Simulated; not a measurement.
# Simulated STM of Ti(0001)-c(4x2)-Cl, hcp site, part 2 of 3

Wanted: filled- and empty-state images of Ti(0001)-c(4x2)-Cl, hcp site.

Plane-wave DFT, LDA, built-in PAW (the session's first sound run).

So far. Step 2 (Relaxing the slab): The work function of the upper face is 4.28 eV.

## (3) Band densities for the images

This step: plane-wave DFT, LDA, built-in PAW; Tersoff-Hamann images.

In the Tersoff-Hamann model the current follows the density of the states between the Fermi level and the bias, at the tip's place. That density is a faint tail, so the mesh is dense, empty bands are added and converged tightly, and narrow windows give the spectrum.

The input, input.yaml:

```yaml
crystal:
  lattice:
    - [5.9, 0.0, 0.0]
    - [0.0, 5.1095498823, 0.0]
    - [0.0, 0.0, 26.0855749784]
  atoms:
    - { symbol: Ti, position: [0.0, 0.33333333, 0.3258505901] }
    - { symbol: Ti, position: [0.25, 0.83333333, 0.3258505901] }
    - { symbol: Ti, position: [0.5, 0.33333333, 0.3258505901] }
    - { symbol: Ti, position: [0.75, 0.83333333, 0.3258505901] }
    - { symbol: Ti, position: [0.0, 0.0, 0.4156435121] }
    - { symbol: Ti, position: [0.25, 0.5, 0.4156435121] }
    - { symbol: Ti, position: [0.5, 0.0, 0.4156435121] }
    - { symbol: Ti, position: [0.75, 0.5, 0.4156435121] }
    - { symbol: Ti, position: [0.0, 0.3399256549, 0.5044492978] }
    - { symbol: Ti, position: [0.2571790173, 0.8287094498, 0.5005689814] }
    - { symbol: Ti, position: [0.5, 0.3277812667, 0.5045835378] }
    - { symbol: Ti, position: [0.7428209827, 0.8287094498, 0.5005689814] }
    - { symbol: Ti, position: [0.0, -0.0167430632, 0.5782301742] }
    - { symbol: Ti, position: [0.2540609272, 0.5199667854, 0.5860446792] }
    - { symbol: Ti, position: [0.5, -0.0040387122, 0.5839755252] }
    - { symbol: Ti, position: [0.7459390728, 0.5199667854, 0.5860446792] }
    - { symbol: Cl, position: [0.5, 0.3213668472, 0.651686852] }
kpoints:
  mp_grid: { grid: [10, 12, 1] }
hamiltonian:
  xc: lda
scf:
  occupations: { method: fermi_dirac, width: 0.05 }
  convergence: { dr2_threshold: 1.0e-09 }
  n_extra_bands: 33
efield:
  axis: 3
  dipole_correction: true
  ramp_position: 0.97
  ramp_width: 0.06
output:
  band_densities:
    - { e_range: [-0.05, 0] }
    - { e_range: [-0.4, 0] }
    - { e_range: [-1.2, 0] }
    - { e_range: [0, 0.05] }
    - { e_range: [0, 0.4] }
    - { e_range: [0, 1.2] }
    - { e_range: [-2.0, -1.8] }
    - { e_range: [-1.8, -1.6] }
    - { e_range: [-1.6, -1.4] }
    - { e_range: [-1.4, -1.2] }
    - { e_range: [-1.2, -1.0] }
    - { e_range: [-1.0, -0.8] }
    - { e_range: [-0.8, -0.6] }
    - { e_range: [-0.6, -0.4] }
    - { e_range: [-0.4, -0.2] }
    - { e_range: [-0.2, 0.0] }
    - { e_range: [0.0, 0.2] }
    - { e_range: [0.2, 0.4] }
    - { e_range: [0.4, 0.6] }
    - { e_range: [0.6, 0.8] }
    - { e_range: [0.8, 1.0] }
    - { e_range: [1.0, 1.2] }
    - { e_range: [1.2, 1.4] }
    - { e_range: [1.4, 1.6] }
    - { e_range: [1.6, 1.8] }
    - { e_range: [1.8, 2.0] }
  band_residual_tolerance: 0.0001
  dos: { projected: true, e_range: [-5, 4] }
  write_potential: true
  write_density: true
  volumetric_format: npy
```

Started as:

```console
dft run input.yaml --threads 4 --pin off --max-ram 6144MiB --backend cpu --events-out ev --progress --plain --runs-dir out
```

Numbers of over 12 decimals in the logs are rounded to 6 here.

Output:

```text
[...]
Crystal: 17 atoms, lattice volume = 786.385 Å³
Basis set: ecut = 420 eV, 15389 PW (Γ)
Bands: 133, of which v1, the nominal top of the filled ones, is band 100 counted from 1 (99 counted from 0)
Symmetry: 2 space group operations
[...]
k-points: 42 of 120 (time reversal used)
[...]
SCF iter   1: F=—  HF=-40243.477167 eV  |F-HF|=—  |Δ(HF+E_count)|=         —  Δρ=6.65e-3  dr2=1.82e0  ethr=1.77e-3  p=0.056 e·Å  D=1.29e-2 V/Å  ΔV_dip=-0.34 eV  dr2_dipole=5.69e-1  V_vac-E_F(+/−)=4.05/4.39 eV  ⟨swp⟩=9.4  Hψ=26681  notcnv=0  defer=9
[...]
SCF iter  12: F=-40243.436040 eV  HF=-40243.436040 eV  |F-HF|=1.96e-10  |Δ(HF+E_count)|=  2.18e-10  Δρ=1.46e-7  dr2=1.61e-10  ethr=1.00e-12  p=0.062 e·Å  D=1.42e-2 V/Å  ΔV_dip=-0.37 eV  dr2_dipole=6.62e-12  V_vac-E_F(+/−)=4.28/4.65 eV  ⟨swp⟩=18.6  Hψ=15978  notcnv=0
SCF 1 converged in 12 iterations: F = -40243.436040 eV  dr2 = 1.61e-10
[...]
NSCF: frozen V_eff on 42 k-points
efield: sawtooth ramp at fractional position 0.9700 (kept from the solve that this one continues, or follows in the run), width 0.0600; the density the first Hamiltonian is built on has a dipole p = 0.062 e·Å; the dipole correction subtracts the counter field D = 1.42e-2 V/Å, which shifts the + side's vacuum level by -0.37 eV against the − side's; the planar-averaged density in the ramp window peaks in size at 3.5e-6 e/Å³
[...]
SCF converged after 12 iterations
Free energy (F): -40243.436040 eV
[...]
Internal energy: -40243.183534 eV  (E = F + TS)
E sigma→0 (E₀):  -40243.309787 eV
Entropy (-TS):   -0.252507 eV (-14.853 meV/atom)
Fermi energy:    2.126747 eV
Dipole field:    D = 0.014227 V/Å  (p = 0.061829 e·Å, saw-weighted, corrected)
Work function:   Φ+ = 4.2760 eV   Φ− = 4.6471 eV
[...]
--- Band table (eV; the first three rows and the last of 42) ---
  k-point 0: bands = [... 96 lower, 1.9203, 2.0496, 2.1658, 2.2366, 2.2707, 2.3060, 2.3189, 2.4362, ... 29 higher]
  k-point 1: bands = [... 96 lower, 1.9700, 2.0795, 2.1720, 2.2020, 2.2596, 2.3522, 2.4404, 2.4698, ... 29 higher]
  k-point 2: bands = [... 96 lower, 2.1038, 2.1351, 2.1799, 2.2896, 2.3116, 2.3758, 2.4320, 2.4947, ... 29 higher]
  k-point 41: bands = [... 96 lower, 1.7209, 1.7710, 1.8614, 1.8654, 1.8812, 1.9021, 2.1030, 2.2877, ... 29 higher]
--- Band densities, each state counted as filled ---
  window                                       electrons  max residual (eV)  cut levels
  e_range: [-0.05, 0]                           1.866667             2.6e-6           0
  e_range: [-0.4, 0]                            9.933333             2.6e-6           0
  e_range: [-1.2, 0]                           29.016667             2.6e-6           0
  e_range: [0, 0.05]                            1.100000             8.4e-6           0
  e_range: [0, 0.4]                            13.850000             1.2e-5           0
  e_range: [0, 1.2]                            40.766667             3.3e-5           0
  e_range: [-2, -1.8]                           4.283333             2.2e-6           0
  e_range: [-1.8, -1.6]                         4.783333             2.6e-6           0
  e_range: [-1.6, -1.4]                         3.016667             1.8e-6           0
  e_range: [-1.4, -1.2]                         4.183333             2.1e-6           0
  e_range: [-1.2, -1]                           3.216667             2.1e-6           0
  e_range: [-1, -0.8]                           5.400000             2.0e-6           0
  e_range: [-0.8, -0.6]                         7.400000             2.2e-6           0
  e_range: [-0.6, -0.4]                         3.066667             2.4e-6           0
  e_range: [-0.4, -0.2]                         3.916667             2.4e-6           0
  e_range: [-0.2, 0]                            6.016667             2.6e-6           0
  e_range: [0, 0.2]                             6.300000             1.2e-5           0
  e_range: [0.2, 0.4]                           7.550000             1.2e-5           0
  e_range: [0.4, 0.6]                           5.983333             3.2e-5           0
  e_range: [0.6, 0.8]                           7.216667             3.4e-5           0
  e_range: [0.8, 1]                             7.783333             3.5e-5           0
  e_range: [1, 1.2]                             5.933333             3.3e-5           0
  e_range: [1.2, 1.4]                           6.733333             2.3e-6           0
  e_range: [1.4, 1.6]                           4.383333             2.4e-6           0
  e_range: [1.6, 1.8]                           4.516667             2.0e-6           0
  e_range: [1.8, 2]                             5.150000             1.7e-6           0
```

Elapsed: 6.6 min, on 4 threads of Arm Neoverse V2, shared host; peak memory 5.4 GiB.

Numbers from this step:

| Quantity | Value |
| --- | --- |
| energy at zero smearing | -40243.3098 eV |
| work function, upper face | 4.276 eV |
| work function, lower face | 4.647 eV |
| dipole along the normal | 0.06183 e·Å |
| decay constant at -0.05 V | 1.159 Å⁻¹ |
| decay constant at -0.4 V | 1.170 Å⁻¹ |
| decay constant at -1.2 V | 1.211 Å⁻¹ |
| decay constant at +0.05 V | 1.109 Å⁻¹ |
| decay constant at +0.4 V | 1.145 Å⁻¹ |
| decay constant at +1.2 V | 1.086 Å⁻¹ |
| step between the vacuum levels | -0.3711 eV |

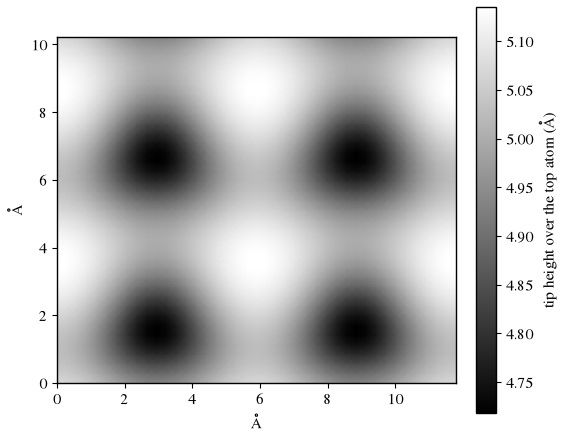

Tip height over the top atom over a1 and a2. Constant current at the density 1.933e-08 e/Å^3, sample bias +0.05 V. The cell is repeated, with its origin at the lower left corner.

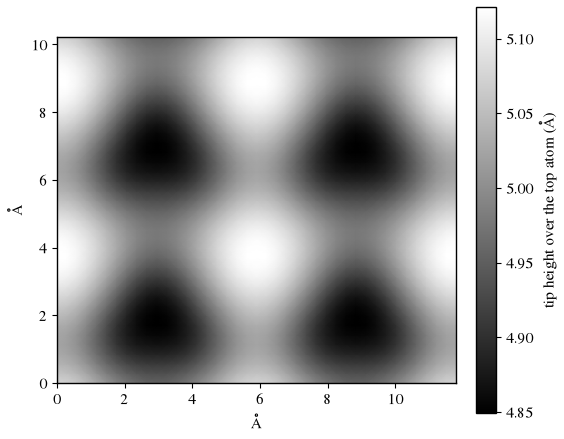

Tip height over the top atom over a1 and a2. Constant current at the density 1.166e-07 e/Å^3, sample bias +0.4 V. The cell is repeated, with its origin at the lower left corner.

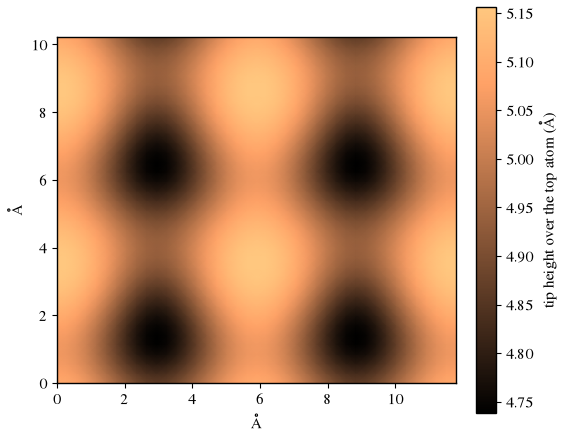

Tip height over the top atom over a1 and a2. Constant current at the density 5.370e-07 e/Å^3, sample bias +1.2 V. The cell is repeated, with its origin at the lower left corner.

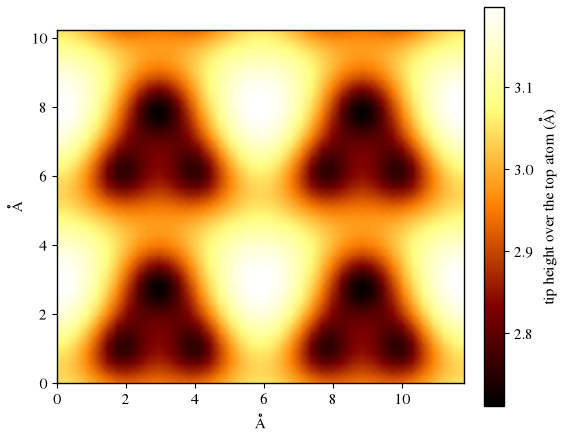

Tip height over the top atom over a1 and a2. Constant current at the density 1.489e-06 e/Å^3, sample bias -0.05 V. The cell is repeated, with its origin at the lower left corner.

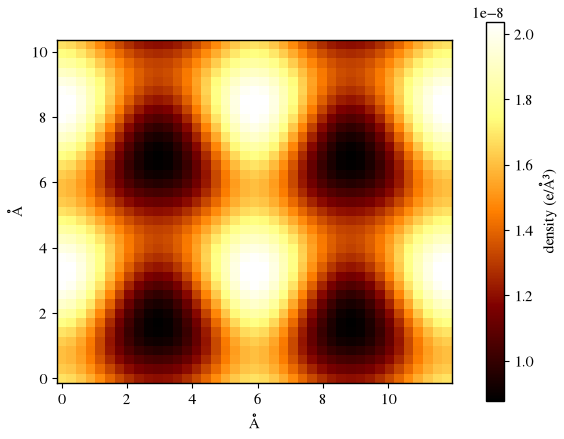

Density over a1 and a2. Constant height 5 Å over the top atom, sample bias -0.05 V. The cell is repeated, with its origin at the lower left corner.

The local density of states 4 A over the top atom by energy, zero at the Fermi level; values in e/(Å³ eV):

| energy (eV) | mean over the cell | over Cl (atom 17) | over Ti (atom 13) |
| --- | --- | --- | --- |
| -1.90 | 3.1e-7 | 9.6e-7 | 9.5e-8 |
| -1.70 | 4.4e-7 | 1.5e-6 | 9.5e-8 |
| -1.50 | 5.9e-7 | 2.2e-6 | 9.6e-8 |
| -1.30 | 3.0e-7 | 9.7e-7 | 8.2e-8 |
| -1.10 | 3.0e-7 | 8.8e-7 | 1.4e-7 |
| -0.90 | 4.0e-7 | 5.4e-7 | 4.9e-7 |
| -0.70 | 5.9e-7 | 1.1e-6 | 5.8e-7 |
| -0.50 | 9.1e-7 | 8.2e-7 | 9.1e-7 |
| -0.30 | 2.7e-6 | 9.1e-7 | 3.8e-6 |
| -0.10 | 1.9e-6 | 1.0e-6 | 2.4e-6 |
| -0.03 | 2.9e-6 | 1.5e-6 | 3.4e-6 |
| 0.03 | 3.5e-6 | 1.4e-6 | 4.2e-6 |
| 0.10 | 2.4e-6 | 1.0e-6 | 3.1e-6 |
| 0.30 | 3.2e-6 | 2.9e-6 | 3.6e-6 |
| 0.50 | 2.4e-6 | 1.6e-6 | 2.5e-6 |
| 0.70 | 4.1e-6 | 1.7e-6 | 4.8e-6 |
| 0.90 | 4.7e-6 | 2.9e-6 | 4.9e-6 |
| 1.10 | 6.1e-6 | 3.3e-6 | 8.2e-6 |
| 1.30 | 4.4e-6 | 5.2e-6 | 4.1e-6 |
| 1.50 | 2.7e-6 | 4.3e-6 | 2.0e-6 |
| 1.70 | 8.6e-6 | 1.4e-5 | 9.1e-6 |

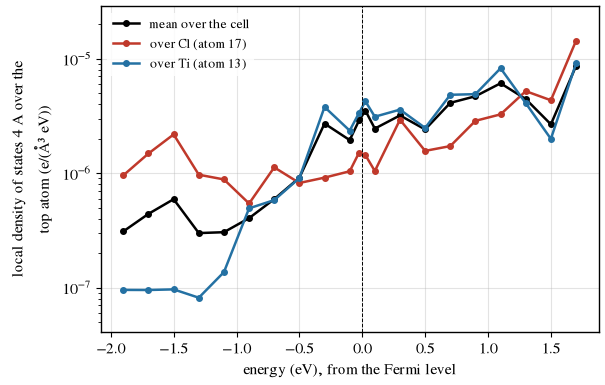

Local density of states 4 A over the top atom against energy.

States from -1.2 to 0 eV. Table of planar mean of the window's density by height over the top atom:

| height over the top atom (Å) | planar mean of the window's density (e/Å³) |
| --- | --- |
| 1.50 | 6.7e-4 |
| 1.75 | 3.6e-4 |
| 2.00 | 1.9e-4 |
| 2.25 | 1.0e-4 |
| 2.50 | 5.4e-5 |
| 2.75 | 2.9e-5 |
| 3.00 | 1.6e-5 |
| 3.25 | 8.5e-6 |
| 3.50 | 4.6e-6 |
| 3.75 | 2.5e-6 |
| 4.00 | 1.4e-6 |
| 4.25 | 7.5e-7 |
| 4.50 | 4.1e-7 |
| 4.75 | 2.3e-7 |
| 5.00 | 1.2e-7 |
| 5.25 | 6.9e-8 |
| 5.50 | 3.8e-8 |
| 5.75 | 2.1e-8 |
| 6.00 | 1.2e-8 |
| 6.25 | 6.5e-9 |
| 6.50 | 3.6e-9 |
| 6.75 | 2.0e-9 |
| 7.00 | 1.1e-9 |
| 7.25 | 6.7e-10 |

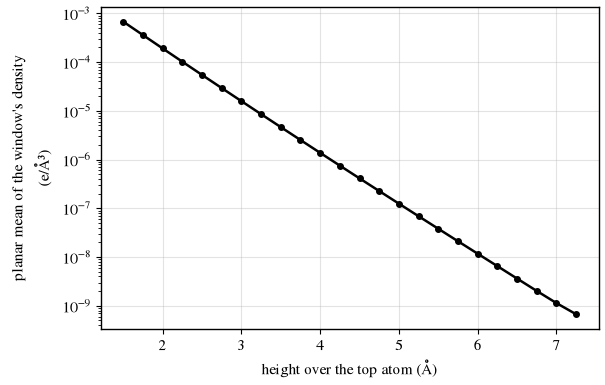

Planar mean of the window's density, plotted against height over the top atom.

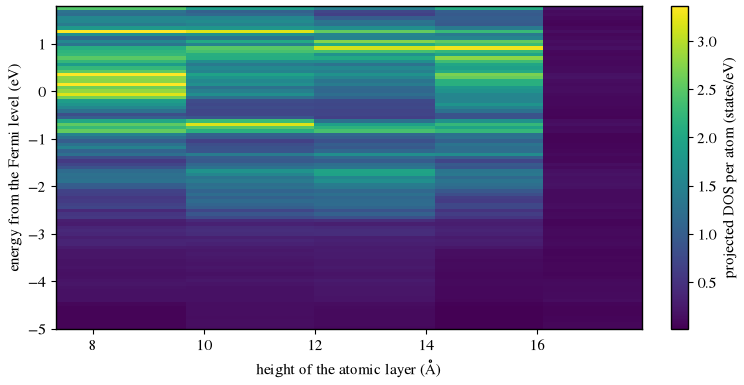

Projected DOS per atom over height of the atomic layer and energy from the Fermi level. Layers: Ti4 Ti4 Ti4 Ti4 Cl from below.

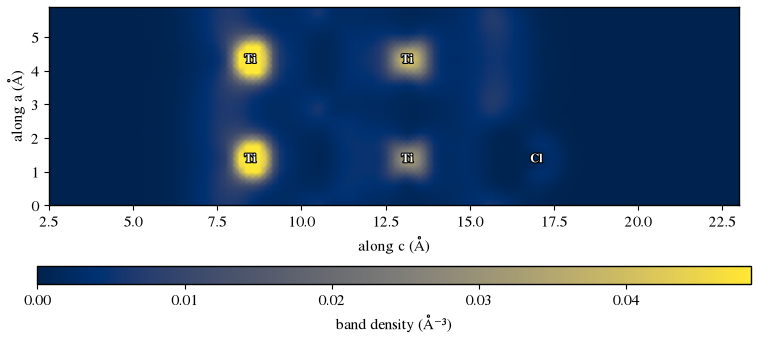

Band density in the ca plane at fractional y = 0.321, with atoms of Ti and Cl within 0.2 Å of it. The map starts off the cell's origin, so that atoms lie inside it. The far vacuum is left out of the map.

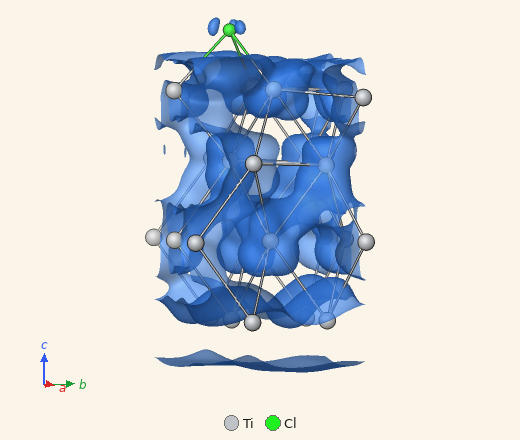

Surface of band density = 0.0045 Å⁻³, which holds about 70 % of the integral of its size.

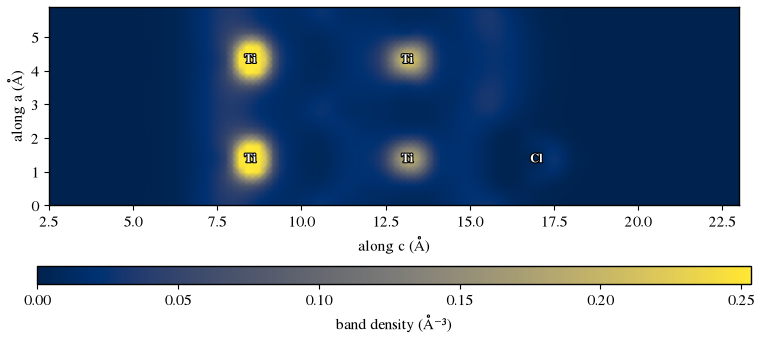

Band density in the ca plane at fractional y = 0.321, with atoms of Ti and Cl within 0.2 Å of it. The map starts off the cell's origin, so that atoms lie inside it. The far vacuum is left out of the map.

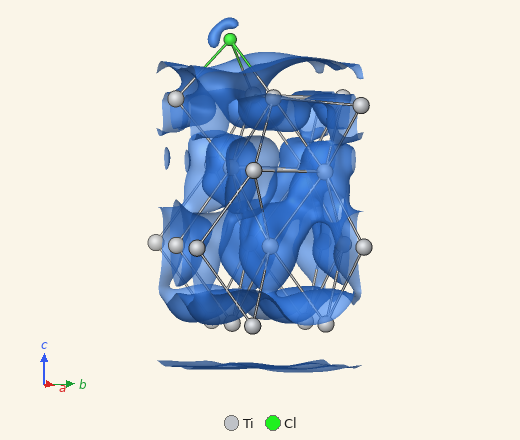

Surface of band density = 0.023 Å⁻³, which holds about 70 % of the integral of its size.

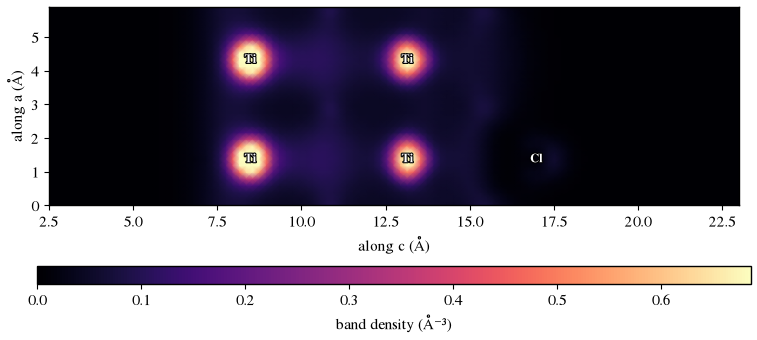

Band density in the ca plane at fractional y = 0.321, with atoms of Ti and Cl within 0.2 Å of it. The map starts off the cell's origin, so that atoms lie inside it. The far vacuum is left out of the map.

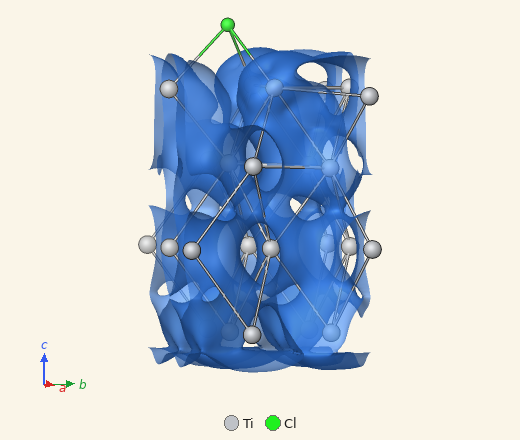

Surface of band density = 0.072 Å⁻³, which holds about 70 % of the integral of its size.

By hand: a state at energy E under a flat barrier decays with κ = 0.512 √(barrier in eV) Å⁻¹. For the window at +0.05 V the mean barrier is 4.28 − (+0.03) = 4.25 eV, so κ = 1.06 Å⁻¹ for states at the zone centre; the fit gives 1.11 Å⁻¹. It is larger, as for states with momentum along the surface, which decay faster.

Over the biases and setpoints the corrugation runs from 0.28 to 0.67 Å.

(Part 2 of 3 ends here.)

[Logs are printed without paths, hosts, clocks, repeated set-up lines and the standing remarks that a program may print on its own settings, such as how far it seeks lower states.]

[Hosts, paths, dates, database ids (printed as entryN), source tags and the programs' standing remarks are cut or masked in the printed files.]
